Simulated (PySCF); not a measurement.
# C5H8O2S: a tour of settings, part 2 of 3

PySCF 2.14.0. Atoms count from 0.

## Step 4: Spin-spin couplings: wB97X-D/pcseg-1

What the job is given:

```
{"job": {"kind": "j", "xc": "wB97X-D", "basis": "pcseg-1", "scf": {"level_shift": 0.3}}, "charge": 0, "multiplicity": 1}
C     -2.006755     0.581664     0.367008
S     -1.087280    -0.802878    -0.371181
O     -0.657381    -0.401758    -1.683675
O     -1.896950    -1.987206    -0.267729
C      0.381846    -1.001109     0.699504
C      1.130476     0.302528     0.781281
C      1.574291     0.969048    -0.491645
C      2.515740     0.423079     0.215474
H     -1.368613     1.454562     0.365870
H     -2.298038     0.297473     1.369150
H     -2.881458     0.748807    -0.248696
H      0.967648    -1.781952     0.219690
H      0.013612    -1.352557     1.658636
H      0.844870     0.924327     1.626994
H      1.227400     1.468037    -1.360615
H      3.532993     0.166880     0.376007
```

Method: wB97X-D/pcseg-1 indirect spin-spin coupling, non-relativistic, gas phase.

Standard output:

```text
final grid: 133184 points
cycle   1  E = -743.2767995489  dE =  2.299e+00  |g| = 1.219e+00  |ddm| = 4.194e+00
cycle   2  E = -743.4278095230  dE = -1.510e-01  |g| = 1.036e+00  |ddm| = 1.840e+00
cycle   3  E = -743.6034946607  dE = -1.757e-01  |g| = 2.261e-01  |ddm| = 5.776e-01
cycle   4  E = -743.6136831003  dE = -1.019e-02  |g| = 4.280e-02  |ddm| = 1.832e-01
cycle   5  E = -743.6142032810  dE = -5.202e-04  |g| = 8.843e-03  |ddm| = 6.025e-02
cycle   6  E = -743.6142470052  dE = -4.372e-05  |g| = 3.540e-03  |ddm| = 2.500e-02
cycle   7  E = -743.6142539227  dE = -6.917e-06  |g| = 1.534e-03  |ddm| = 1.076e-02
cycle   8  E = -743.6142552731  dE = -1.350e-06  |g| = 6.433e-04  |ddm| = 4.964e-03
cycle   9  E = -743.6142555414  dE = -2.684e-07  |g| = 3.208e-04  |ddm| = 2.266e-03
cycle  10  E = -743.6142556048  dE = -6.334e-08  |g| = 1.124e-04  |ddm| = 1.046e-03
cycle  11  E = -743.6142556169  dE = -1.212e-08  |g| = 4.701e-05  |ddm| = 4.815e-04
cycle  12  E = -743.6142556192  dE = -2.324e-09  |g| = 2.066e-05  |ddm| = 2.037e-04
cycle  13  E = -743.6142556197  dE = -4.502e-10  |g| = 9.110e-06  |ddm| = 8.697e-05
level shift removed, Fock matrix diagonalised once more
converged SCF energy = -743.6142556197

Indirect spin-spin couplings (Hz)
  i      j    bonds     total        FC       PSO       DSO        SD
  0 C    1 S    1      3.123     3.780    -0.722     0.066         -
  0 C    2 O    2     -1.568    -2.387     0.789     0.030         -
  0 C    3 O    2     -1.522    -2.421     0.865     0.034         -
  0 C    4 C    2      8.968     9.137    -0.177     0.009         -
  0 C    5 C    3      0.043     0.011    -0.021     0.053         -
  0 C    8 H    1    133.731   132.315     0.528     0.888         -
  0 C    9 H    1    133.005   131.601     0.549     0.855         -
  0 C   10 H    1    139.534   138.226     0.464     0.845         -
  0 C   11 H    3      2.234     2.486     0.229    -0.480         -
  0 C   12 H    3     -0.837    -0.891     0.009     0.046         -
  0 C   13 H    4      0.735     0.605    -0.102     0.232         -
  1 S    4 C    1      4.154     4.781    -0.701     0.075         -
  1 S    5 C    2     -0.196    -0.110    -0.112     0.025         -
  1 S    6 C    3      2.330     2.301     0.014     0.016         -
  1 S    7 C    3      2.785     2.774     0.020    -0.009         -
  1 S    8 H    2     -0.694    -0.734    -0.006     0.046         -
  1 S    9 H    2     -0.448    -0.405    -0.082     0.039         -
  1 S   10 H    2     -2.058    -2.008    -0.088     0.037         -
  1 S   11 H    2     -2.147    -2.136    -0.077     0.067         -
  1 S   12 H    2     -0.534    -0.525    -0.066     0.057         -
  1 S   13 H    3     -0.018    -0.046     0.021     0.006         -
  1 S   14 H    4      1.003     1.016    -0.028     0.015         -
  1 S   15 H    4      1.078     1.092     0.052    -0.065         -
  2 O    4 C    2     -0.343    -0.971     0.605     0.023         -
  2 O    5 C    3     -0.058    -0.017    -0.032    -0.008         -
  2 O    6 C    4     -1.280    -1.190    -0.034    -0.056         -
  2 O    7 C    4     -0.674    -0.636    -0.049     0.011         -
  2 O    8 H    3     -0.054    -0.010    -0.047     0.003         -
  2 O    9 H    3     -1.201    -1.698     0.126     0.372         -
  2 O   10 H    3      0.109     0.017     0.056     0.036         -
  2 O   11 H    3      0.135     0.113     0.019     0.003         -
  2 O   12 H    3     -0.330    -0.810     0.107     0.372         -
  2 O   14 H    5     -1.127    -0.947     0.086    -0.265         -
  2 O   15 H    5      0.186     0.166    -0.081     0.101         -
  3 O    4 C    2     -0.936    -1.859     0.898     0.024         -
  3 O    5 C    3     -0.307    -0.401     0.036     0.058         -
  3 O    8 H    3     -1.175    -1.700     0.153     0.372         -
  3 O    9 H    3     -0.077    -0.030    -0.061     0.014         -
  3 O   10 H    3      0.135     0.008     0.069     0.057         -
  3 O   11 H    3      0.228     0.106     0.081     0.041         -
  3 O   12 H    3     -0.118    -0.036    -0.055    -0.027         -
  4 C    5 C    1     53.803    54.228    -0.719     0.293         -
  4 C    6 C    2     -0.496    -0.312    -0.207     0.022         -
  4 C    7 C    2     -0.579    -0.489    -0.101     0.011         -
  4 C    8 H    3     -0.827    -0.847    -0.072     0.092         -
  4 C    9 H    3     -0.741    -0.786    -0.063     0.108         -
  4 C   10 H    3      2.255     2.506     0.200    -0.451         -
  4 C   11 H    1    144.472   143.128     0.190     1.154         -
  4 C   12 H    1    138.959   137.538     0.309     1.111         -
  4 C   13 H    2      9.203     9.212     0.013    -0.022         -
  4 C   14 H    3     -1.221    -1.152     0.120    -0.189         -
  4 C   15 H    3     -1.012    -1.001     0.173    -0.184         -
  5 C    6 C    1     19.748    20.201    -0.670     0.217         -
  5 C    7 C    1     22.371    22.827    -0.661     0.205         -
  5 C    8 H    4      0.934     0.746    -0.295     0.483         -
  5 C   10 H    4      0.537     0.624     0.144    -0.231         -
  5 C   11 H    2     -3.581    -3.714     0.099     0.033         -
  5 C   12 H    2     -0.446    -0.524     0.061     0.017         -
  5 C   13 H    1    159.484   158.040     0.308     1.136         -
  5 C   14 H    2      1.903     2.042     0.335    -0.474         -
  5 C   15 H    2      2.481     2.655     0.358    -0.532         -
  6 C    7 C    1     74.909    81.003    -6.257     0.163         -
  6 C   11 H    3      0.192     0.107     0.090    -0.004         -
  6 C   12 H    3      4.699     5.005     0.112    -0.419         -
  6 C   13 H    2     -1.132    -1.001     0.128    -0.259         -
  6 C   14 H    1    212.102   212.902    -1.718     0.919         -
  6 C   15 H    2      1.766     2.351     0.304    -0.889         -
  7 C    9 H    5     -0.175    -0.030     0.090    -0.235         -
  7 C   10 H    5     -0.243    -0.092     0.155    -0.306         -
  7 C   11 H    3      4.439     4.294    -0.063     0.208         -
  7 C   12 H    3     -0.019     0.131     0.135    -0.285         -
  7 C   13 H    2     -1.027    -0.883     0.159    -0.303         -
  7 C   14 H    2      1.997     2.480     0.385    -0.868         -
  7 C   15 H    1    207.631   208.341    -1.509     0.799         -
  8 H    9 H    2     -8.447    -8.194     2.050    -2.302         -
  8 H   10 H    2    -10.557   -10.348     2.015    -2.224         -
  8 H   11 H    4     -0.836    -0.186     0.858    -1.509         -
  8 H   13 H    5      0.813    -0.028    -1.296     2.137         -
  8 H   14 H    6      0.597     0.055    -0.796     1.338         -
  8 H   15 H    6     -0.286     0.023     0.521    -0.829         -
  9 H   10 H    2    -10.578   -10.343     2.071    -2.306         -
  9 H   11 H    4     -0.514     0.131     0.827    -1.472         -
  9 H   12 H    4      1.000     0.409    -0.815     1.406         -
  9 H   13 H    5      0.421     0.023    -0.506     0.904         -
  9 H   14 H    6     -0.318     0.013     0.537    -0.867         -
  9 H   15 H    6     -0.355    -0.006     0.579    -0.929         -
 10 H   11 H    4      1.360     2.386     1.052    -2.078         -
 10 H   12 H    4     -0.630     0.004     0.819    -1.454         -
 10 H   15 H    6     -0.434     0.015     0.686    -1.134         -
 11 H   12 H    2    -11.245   -11.244     1.669    -1.670         -
 11 H   13 H    3      4.260     4.978     1.600    -2.319         -
 11 H   14 H    4      0.569     0.853     0.605    -0.889         -
 12 H   13 H    3      2.843     2.454    -0.105     0.494         -
 12 H   14 H    4     -0.819    -0.155     1.075    -1.739         -
 12 H   15 H    4      0.153     0.471     0.709    -1.027         -
 13 H   14 H    3     -1.892    -1.292     1.130    -1.730         -
 13 H   15 H    3     -2.163    -1.502     1.191    -1.852         -
 14 H   15 H    3      0.439     1.304     1.689    -2.553         -
```

Wall time 29 s (1 thread of Arm Neoverse V2, shared host); peak memory 0.9 GiB.

This basis has no tight s functions, so the Fermi-contact terms are rough.

Couplings of 1 Hz or more, nine at most for each number of bonds, with means over like pairs (isotopes 13C, 1H, 17O, 33S):

| pair | bonds | J (Hz) | Fermi contact (Hz) | dihedral (°) |
| --- | --- | --- | --- | --- |
| C6–H14 | 1 | 209.9 | 210.6 | – |
| C5–H13 | 1 | 159.5 | 158.0 | – |
| C4–H11 | 1 | 141.7 | 140.3 | – |
| C0–H8 | 1 | 135.4 | 134.0 | – |
| C6–C7 | 1 | 74.9 | 81.0 | – |
| C4–C5 | 1 | 53.8 | 54.2 | – |
| C5–C6 | 1 | 21.1 | 21.5 | – |
| S1–C4 | 1 | 4.2 | 4.8 | – |
| C0–S1 | 1 | 3.1 | 3.8 | – |
| H11–H12 | 2 | -11.2 | -11.2 | – |
| H8–H9 | 2 | -9.9 | -9.6 | – |
| C4–H13 | 2 | 9.2 | 9.2 | – |
| C0–C4 | 2 | 9.0 | 9.1 | – |
| C5–H14 | 2 | 2.2 | 2.3 | – |
| C5–H11 | 2 | -2.0 | -2.1 | – |
| C6–H15 | 2 | 1.9 | 2.4 | – |
| C0–O2 | 2 | -1.5 | -2.4 | – |
| S1–H11 | 2 | -1.3 | -1.3 | – |
| C6–H12 | 3 | 4.6 | 4.6 | – |
| H11–H13 | 3 | 3.6 | 3.7 | – |
| S1–C6 | 3 | 2.6 | 2.5 | – |
| H13–H14 | 3 | -2.0 | -1.4 | -78 |
| C4–H14 | 3 | -1.1 | -1.1 | 68 |
| S1–H14 | 4 | 1.0 | 1.1 | – |

The spin-dipole term was not solved, so all couplings lack that part.

The response was solved for the nuclei of C, H alone, so couplings that need other nuclei can be missing.

Quadrupole couplings from the field gradients of the same density:

| atom | isotope | eQq/h (MHz) | η |
| --- | --- | --- | --- |
| O2 | 17O | -8.531 | 0.07 |
| O3 | 17O | -8.505 | 0.04 |
| S1 | 33S | -2.631 | 0.30 |

Shifts (PBE0/pcSseg-1, scaled to CDCl3) and these couplings together give the proton spectrum at 600 MHz below.

1H NMR δ 7.20 (d, J = 2.0 Hz, 2H), 2.60 (s, 3H), 2.59 (m, 2H), 1.65 (m, 1H). The letters are first-order; like nuclei with unlike couplings give more lines.

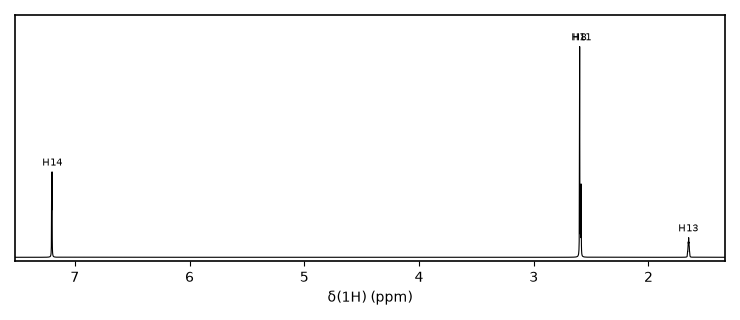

Simulated proton spectrum at 600 MHz, by exact diagonalisation of each spin system; lines 1.2 Hz wide, exchangeable protons uncoupled.

## Step 5: Shielding tensors: B3LYP/pcSseg-1

Settings changed since step 4:

```diff
@@ -1,2 +1,2 @@
-{"job": {"kind": "j", "xc": "wB97X-D", "basis": "pcseg-1", "scf": {"level_shift": 0.3}}, "charge": 0, "multiplicity": 1}
+{"job": {"kind": "nmr", "xc": "B3LYP", "basis": "pcSseg-1", "pop": true, "scf": {"aux": "sto-3g", "max_cycle": 84}}, "charge": 0, "multiplicity": 1}
 C     -2.006755     0.581664     0.367008
```

With the program's defaults for keys left out, this is: GIAO B3LYP/pcSseg-1 NMR shielding, non-relativistic, gas phase.

Standard output:

```text
final grid: 133184 points
cycle   1  E = -749.1313544811  dE =  1.402e+00  |g| = 1.028e+00  |ddm| = 4.152e+00
cycle   2  E = -748.6594265019  dE =  4.719e-01  |g| = 1.868e+00  |ddm| = 2.500e+00
cycle   3  E = -749.3573318470  dE = -6.979e-01  |g| = 1.184e-01  |ddm| = 1.816e+00
cycle   4  E = -749.3602331730  dE = -2.901e-03  |g| = 5.483e-02  |ddm| = 1.636e-01
cycle   5  E = -749.3608947788  dE = -6.616e-04  |g| = 1.931e-02  |ddm| = 7.347e-02
cycle   6  E = -749.3609690809  dE = -7.430e-05  |g| = 7.946e-03  |ddm| = 2.222e-02
cycle   7  E = -749.3609832632  dE = -1.418e-05  |g| = 1.851e-03  |ddm| = 8.107e-03
cycle   8  E = -749.3609840118  dE = -7.487e-07  |g| = 5.217e-04  |ddm| = 2.359e-03
cycle   9  E = -749.3609840797  dE = -6.783e-08  |g| = 1.212e-04  |ddm| = 6.350e-04
cycle  10  E = -749.3609840833  dE = -3.692e-09  |g| = 6.511e-05  |ddm| = 1.992e-04
cycle  11  E = -749.3609840842  dE = -8.986e-10  |g| = 2.976e-05  |ddm| = 8.508e-05
converged SCF energy = -749.3609840842

GIAO shielding tensors (ppm)
atom      isotropic    diamagn.    paramagn.     s11        s22        s33       span
  0 C      149.242     247.270     -98.029    139.838    142.532    165.355     25.518
  1 S      294.016    1051.228    -757.213    132.929    292.894    456.224    323.295
  2 O      177.882     399.955    -222.073    135.559    153.949    244.140    108.581
  3 O      160.846     392.583    -231.737    111.115    136.549    234.874    123.760
  4 C      141.152     250.697    -109.545    125.460    142.755    155.241     29.781
  5 C      177.321     237.745     -60.425    146.231    153.859    231.873     85.642
  6 C      124.120     245.940    -121.820     41.314    147.917    183.129    141.815
  7 C      125.593     258.539    -132.946     46.849    148.562    181.367    134.518
  8 H       34.019      40.438      -6.419     30.944     34.409     36.703      5.759
  9 H       34.398      35.990      -1.592     32.185     32.527     38.482      6.297
 10 H       34.023      32.837       1.186     31.937     32.315     37.818      5.881
 11 H       34.646      36.610      -1.963     30.937     34.756     38.246      7.309
 12 H       33.837      37.229      -3.392     30.778     33.745     36.987      6.210
 13 H       35.031      36.418      -1.387     28.715     33.217     43.161     14.446
 14 H       29.933      39.912      -9.979     27.095     30.716     31.988      4.892
 15 H       30.138      41.199     -11.061     27.553     29.344     33.517      5.963
```

Run time: 14 s. Hardware: 1 thread of Arm Neoverse V2, shared host; peak memory 0.51 GiB.

A normal end doesn't make this result sound: the fitting basis sto-3g is not made for Coulomb and exchange fitting here. Its shieldings differ from those of step 2 (PBE0/pcSseg-1) by up to 101 ppm (S1).

[end of part 2 of 3]
